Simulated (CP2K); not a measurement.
# Near-edge X-ray absorption of acetic anhydride by TDDFT, part 2 of 2

Wanted: line positions and strengths at the C K edge of acetic anhydride.

CP2K 2026.2; core excitations of acetic anhydride by linear-response TDDFT with core-valence separation.

So far. Step 2 (Relaxing the start structure): The optimisation converged. Bond lengths (Å): C1–C2 1.506, C2–O3 1.205, C2–O4 1.419, O4–C5 1.418, C5–C6 1.508, C5–O7 1.205, C–H 1.093 to 1.098. Step 4 (GW2X correction, C K edge): Against PBEh(45%) in aug-cc-pVDZ, the leading lines move by +6.54 eV (C1, to 291.58) and +6.69 eV (C2, to 290.19).

### Step 5. Another basis, C K edge

Level of this step: core excitations by linear-response TDDFT with core-valence separation, all-electron GAPW, PBEh(45%) (CP2K).

Changed: basis from aug-cc-pVDZ to pc-2.

Contents of run.inp:

```
&GLOBAL
  PROJECT mol
  RUN_TYPE ENERGY
  PRINT_LEVEL LOW
  PREFERRED_DIAG_LIBRARY SCALAPACK
&END GLOBAL
&FORCE_EVAL
  &DFT
    BASIS_SET_FILE_NAME EMSL_BASIS_SETS
    POTENTIAL_FILE_NAME POTENTIAL
    AUTO_BASIS RI_XAS MEDIUM
    CHARGE 0
    &MGRID
      CUTOFF 300
      REL_CUTOFF 50
      NGRIDS 5
    &END MGRID
    &QS
      METHOD GAPW
    &END QS
    &POISSON
      PERIODIC NONE
      PSOLVER WAVELET
    &END POISSON
    &SCF
      SCF_GUESS ATOMIC
      EPS_SCF 1.0E-07
      MAX_SCF 60
    &END SCF
    &XC
      &XC_FUNCTIONAL
        &HYB_GGA_XC_PBEH
          _BETA 0.45
        &END HYB_GGA_XC_PBEH
      &END XC_FUNCTIONAL
      &HF
        FRACTION 0.45
        &MEMORY
          MAX_MEMORY 6000
        &END MEMORY
      &END HF
    &END XC
    &XAS_TDP
      &DONOR_STATES
        DEFINE_EXCITED BY_INDEX
        ATOM_LIST 1 2
        STATE_TYPES 1s 1s
        N_SEARCH 7
        LOCALIZE
      &END DONOR_STATES
      TAMM_DANCOFF T
      N_EXCITED 30
      GRID C 150 200
      &KERNEL
        RI_REGION 3
        &XC_FUNCTIONAL
          &HYB_GGA_XC_PBEH
            _BETA 0.45
          &END HYB_GGA_XC_PBEH
        &END XC_FUNCTIONAL
        &EXACT_EXCHANGE
          FRACTION 0.45
        &END EXACT_EXCHANGE
      &END KERNEL
    &END XAS_TDP
    &LOCALIZE
    &END LOCALIZE
  &END DFT
  &SUBSYS
    &CELL
      ABC 15 15 15
      PERIODIC NONE
    &END CELL
    &TOPOLOGY
      &CENTER_COORDINATES
      &END CENTER_COORDINATES
    &END TOPOLOGY
    &COORD
      C    -2.333237    0.359606    0.328234
      C    -1.217759    0.124461   -0.655513
      O    -1.318488    0.067523   -1.854979
      O    -0.006084   -0.020484    0.068115
      C     1.242625   -0.213090   -0.574714
      C     2.315900   -0.306919    0.480400
      O     1.397879   -0.282840   -1.767566
      H    -2.128955    1.261907    0.919832
      H    -3.272811    0.473572   -0.219142
      H    -2.404266   -0.480834    1.031282
      H     3.282703   -0.471246   -0.003538
      H     2.097395   -1.129119    1.174781
      H     2.345098    0.617462    1.072807
    &END COORD
    &KIND C
      BASIS_SET pc-2
      POTENTIAL ALL
    &END KIND
    &KIND O
      BASIS_SET pc-2
      POTENTIAL ALL
    &END KIND
    &KIND H
      BASIS_SET pc-2
      POTENTIAL ALL
    &END KIND
  &END SUBSYS
&END FORCE_EVAL
```

Command:

```bash
$ OMP_NUM_THREADS=2 cp2k.psmp -i run.inp -o run.out
```

Numbers of over 12 decimals in the logs are rounded to 6 here.

Log:

```text
 [... SCF ...]
 Total energy:                                              -381.466152
 [...]
  # Start of calculations for donor state of type 1s for atom   1 of kind C
    The following localized MO(s) have been associated with the donor state(s)
    based on the overlap with the components of a minimal STO basis:
                                             Spin   MO index     overlap(sum)
                                                1          7          0.99801
[...]
Mulliken population analysis retricted to the associated MO(s) yields:
                                                  Spin  MO index     charge
                                                     1         5      0.999
    Calculations done:
    First singlet XAS excitation energy (eV):                283.253735
  !===========================================================================!
  !     End of TDDFPT driven X-rays absorption spectroscopy calculations      !
  !===========================================================================!
 ENERGY| Total FORCE_EVAL ( QS ) energy [hartree]           -381.466152
```

The job ended after 2.1 min (2 threads of Arm Neoverse V2, shared host; peak memory 4.3 GiB; 3.9 min of CPU time).

Against PBEh(45%) in aug-cc-pVDZ, the leading lines move by -0.08 eV (C1, to 284.96) and -0.25 eV (C2, to 283.25); the strength of C1's goes from 0.0204 to 0.0249.

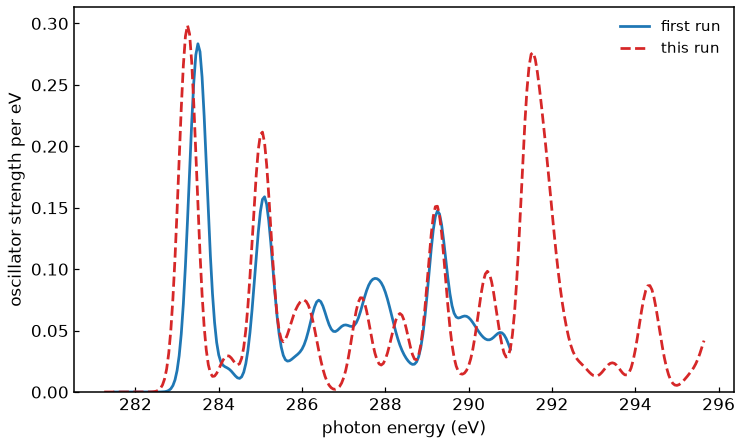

This run beside the first.

### Step 6. Full TDDFT, C K edge

Changed: the Tamm–Dancoff approximation dropped. The orbitals of the earlier run with this functional and basis are copied in, so most of the SCF is skipped.

Contents of run.inp:

```
&GLOBAL
  PROJECT mol
  RUN_TYPE ENERGY
  PRINT_LEVEL LOW
  PREFERRED_DIAG_LIBRARY SCALAPACK
&END GLOBAL
&FORCE_EVAL
  &DFT
    BASIS_SET_FILE_NAME EMSL_BASIS_SETS
    POTENTIAL_FILE_NAME POTENTIAL
    AUTO_BASIS RI_XAS MEDIUM
    CHARGE 0
    &MGRID
      CUTOFF 300
      REL_CUTOFF 50
      NGRIDS 5
    &END MGRID
    &QS
      METHOD GAPW
    &END QS
    &POISSON
      PERIODIC NONE
      PSOLVER WAVELET
    &END POISSON
    &SCF
      SCF_GUESS RESTART
      EPS_SCF 1.0E-07
      MAX_SCF 60
    &END SCF
    &XC
      &XC_FUNCTIONAL
        &HYB_GGA_XC_PBEH
          _BETA 0.45
        &END HYB_GGA_XC_PBEH
      &END XC_FUNCTIONAL
      &HF
        FRACTION 0.45
        &MEMORY
          MAX_MEMORY 6000
        &END MEMORY
      &END HF
    &END XC
    &XAS_TDP
      &DONOR_STATES
        DEFINE_EXCITED BY_INDEX
        ATOM_LIST 1 2
        STATE_TYPES 1s 1s
        N_SEARCH 7
        LOCALIZE
      &END DONOR_STATES
      TAMM_DANCOFF F
      N_EXCITED 30
      GRID C 150 200
      &KERNEL
        RI_REGION 3
        &XC_FUNCTIONAL
          &HYB_GGA_XC_PBEH
            _BETA 0.45
          &END HYB_GGA_XC_PBEH
        &END XC_FUNCTIONAL
        &EXACT_EXCHANGE
          FRACTION 0.45
        &END EXACT_EXCHANGE
      &END KERNEL
    &END XAS_TDP
    &LOCALIZE
    &END LOCALIZE
  &END DFT
  &SUBSYS
    &CELL
      ABC 15 15 15
      PERIODIC NONE
    &END CELL
    &TOPOLOGY
      &CENTER_COORDINATES
      &END CENTER_COORDINATES
    &END TOPOLOGY
    &COORD
      C    -2.333237    0.359606    0.328234
      C    -1.217759    0.124461   -0.655513
      O    -1.318488    0.067523   -1.854979
      O    -0.006084   -0.020484    0.068115
      C     1.242625   -0.213090   -0.574714
      C     2.315900   -0.306919    0.480400
      O     1.397879   -0.282840   -1.767566
      H    -2.128955    1.261907    0.919832
      H    -3.272811    0.473572   -0.219142
      H    -2.404266   -0.480834    1.031282
      H     3.282703   -0.471246   -0.003538
      H     2.097395   -1.129119    1.174781
      H     2.345098    0.617462    1.072807
    &END COORD
    &KIND C
      BASIS_SET aug-cc-pVDZ
      POTENTIAL ALL
    &END KIND
    &KIND O
      BASIS_SET aug-cc-pVDZ
      POTENTIAL ALL
    &END KIND
    &KIND H
      BASIS_SET aug-cc-pVDZ
      POTENTIAL ALL
    &END KIND
  &END SUBSYS
&END FORCE_EVAL
```

Log:

```text
 [... SCF ...]
 Total energy:                                              -381.368725
 [...]
  # Start of calculations for donor state of type 1s for atom   1 of kind C
    The following localized MO(s) have been associated with the donor state(s)
    based on the overlap with the components of a minimal STO basis:
                                             Spin   MO index     overlap(sum)
                                                1          7          0.99113
[...]
Mulliken population analysis retricted to the associated MO(s) yields:
                                                  Spin  MO index     charge
                                                     1         5      0.999
    Calculations done:
    First singlet XAS excitation energy (eV):                283.503709
  !===========================================================================!
  !     End of TDDFPT driven X-rays absorption spectroscopy calculations      !
  !===========================================================================!
 ENERGY| Total FORCE_EVAL ( QS ) energy [hartree]           -381.368725
```

The job ended after 29 s (2 threads; peak memory 2.7 GiB; 51 s of CPU time).

Against PBEh(45%) in aug-cc-pVDZ, the leading lines stay where they were.

### Step 7. A changed run, C K edge

In this try the input is made faulty on purpose, to show what that does.

Contents of run.inp:

```
&GLOBAL
  PROJECT mol
  RUN_TYPE ENERGY
  PRINT_LEVEL LOW
  PREFERRED_DIAG_LIBRARY SCALAPACK
&END GLOBAL
&FORCE_EVAL
  &DFT
    BASIS_SET_FILE_NAME EMSL_BASIS_SETS
    POTENTIAL_FILE_NAME POTENTIAL
    AUTO_BASIS RI_XAS MEDIUM
    CHARGE 0
    &MGRID
      CUTOFF 300
      REL_CUTOFF 50
      NGRIDS 5
    &END MGRID
    &QS
      METHOD GAPW
    &END QS
    &POISSON
      PERIODIC NONE
      PSOLVER WAVELET
    &END POISSON
    &SCF
      SCF_GUESS RESTART
      EPS_SCF 1.0E-07
      MAX_SCF 60
    &END SCF
    &XC
      &XC_FUNCTIONAL
        &HYB_GGA_XC_PBEH
          _BETA 0.45
        &END HYB_GGA_XC_PBEH
      &END XC_FUNCTIONAL
      &HF
        FRACTION 0.45
        &MEMORY
          MAX_MEMORY 6000
        &END MEMORY
      &END HF
    &END XC
    &XAS_TDP
      &DONOR_STATES
        DEFINE_EXCITED BY_INDEX
        ATOM_LIST 1 2
        STATE_TYPES 1s 1s
        N_SEARCH 7
        LOCALIZE
      &END DONOR_STATES
      TAMM_DANCOFF T
      N_EXCITED 30
      GRID C 10 15
      &KERNEL
        RI_REGION 3
        &XC_FUNCTIONAL
          &HYB_GGA_XC_PBEH
            _BETA 0.45
          &END HYB_GGA_XC_PBEH
        &END XC_FUNCTIONAL
        &EXACT_EXCHANGE
          FRACTION 0.45
        &END EXACT_EXCHANGE
      &END KERNEL
    &END XAS_TDP
    &LOCALIZE
    &END LOCALIZE
  &END DFT
  &SUBSYS
    &CELL
      ABC 15 15 15
      PERIODIC NONE
    &END CELL
    &TOPOLOGY
      &CENTER_COORDINATES
      &END CENTER_COORDINATES
    &END TOPOLOGY
    &COORD
      C    -2.333237    0.359606    0.328234
      C    -1.217759    0.124461   -0.655513
      O    -1.318488    0.067523   -1.854979
      O    -0.006084   -0.020484    0.068115
      C     1.242625   -0.213090   -0.574714
      C     2.315900   -0.306919    0.480400
      O     1.397879   -0.282840   -1.767566
      H    -2.128955    1.261907    0.919832
      H    -3.272811    0.473572   -0.219142
      H    -2.404266   -0.480834    1.031282
      H     3.282703   -0.471246   -0.003538
      H     2.097395   -1.129119    1.174781
      H     2.345098    0.617462    1.072807
    &END COORD
    &KIND C
      BASIS_SET aug-cc-pVDZ
      POTENTIAL ALL
    &END KIND
    &KIND O
      BASIS_SET aug-cc-pVDZ
      POTENTIAL ALL
    &END KIND
    &KIND H
      BASIS_SET aug-cc-pVDZ
      POTENTIAL ALL
    &END KIND
  &END SUBSYS
&END FORCE_EVAL
```

Log:

```text
 [... SCF ...]
 Total energy:                                              -381.368725
 [...]
  # Start of calculations for donor state of type 1s for atom   1 of kind C
    The following localized MO(s) have been associated with the donor state(s)
    based on the overlap with the components of a minimal STO basis:
                                             Spin   MO index     overlap(sum)
                                                1          7          0.99113
[...]
Mulliken population analysis retricted to the associated MO(s) yields:
                                                  Spin  MO index     charge
                                                     1         5      0.999
    Calculations done:
    First singlet XAS excitation energy (eV):                283.510230
  !===========================================================================!
  !     End of TDDFPT driven X-rays absorption spectroscopy calculations      !
  !===========================================================================!
 ENERGY| Total FORCE_EVAL ( QS ) energy [hartree]           -381.368725
```

The job ended after 23 s (2 threads; peak memory 2.6 GiB).

The input has a fault: the atomic grid of the kernel is far too coarse. Against PBEh(45%) in aug-cc-pVDZ, the leading lines move by 0.00 eV (C1, to 285.04) and +0.01 eV (C2, to 283.51).

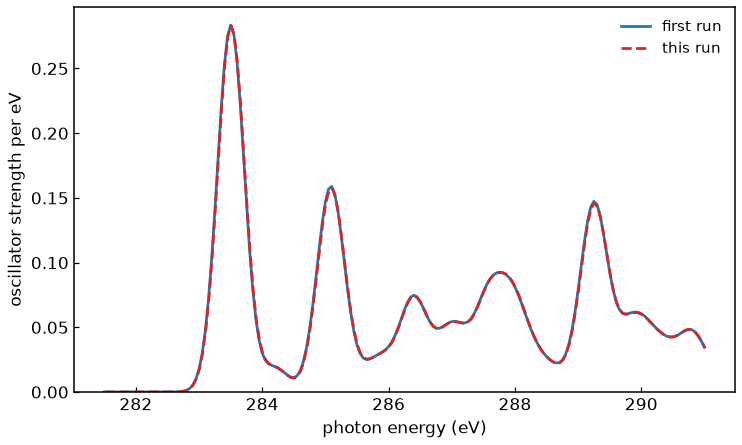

This run beside the first.

### Step 8. The C K edge level by level

```tsv
level	exact exchange (%)	C1 (eV)	C2 (eV)
PBEh(45%)	45	285.04*	283.50
PBEh(45%) + GW2X	45	291.58*	290.19
```

Leading lines; a star marks one with a weaker line over the strength cut below it.

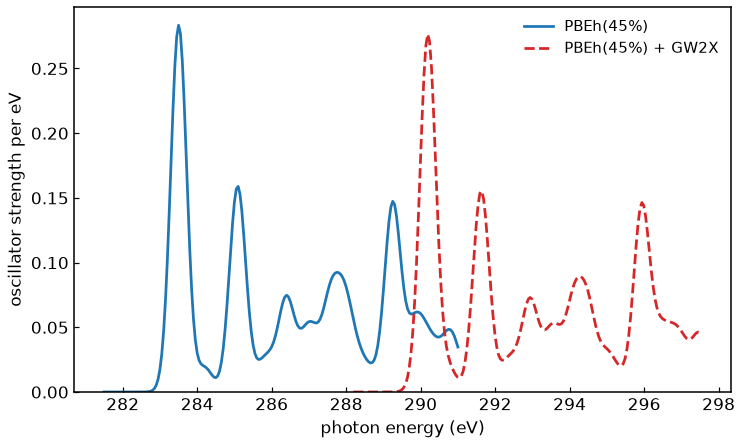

The spectrum at each level.

### Step 9. Summary of results

* C 1s ionisation energy, PBEh(45%) + GW2X: C1 293.09 and C2 296.94 eV
* C K edge, leading lines, PBEh(45%) + GW2X: C1 291.58 eV and C2 290.19 eV

**Reading.** At PBEh(45%) + GW2X the leading lines run from C2 (bonded to C and 2 O) to C1 (bonded to C and 3 H) over 1.39 eV. Lines are vertical, at one geometry, with no vibrational structure. GW2X ionisation energies and lines can be off by 1 to 2 eV either way, and a good line position may hide errors that cancel. These values hold no scalar relativity, about 0.1 eV for C 1s. Rydberg lines, and the discretised continuum above threshold, depend on the basis and the box.

[Banner, clock and machine lines of the logs are left out without a mark of their own.]

[Logs are printed without paths, hosts, clocks, repeated set-up lines and the standing remarks that a program may print on its own settings, such as how far it seeks lower states.]

[Hosts, paths, dates, database ids (printed as entryN), source tags and the programs' standing remarks are cut or masked in the printed files.]
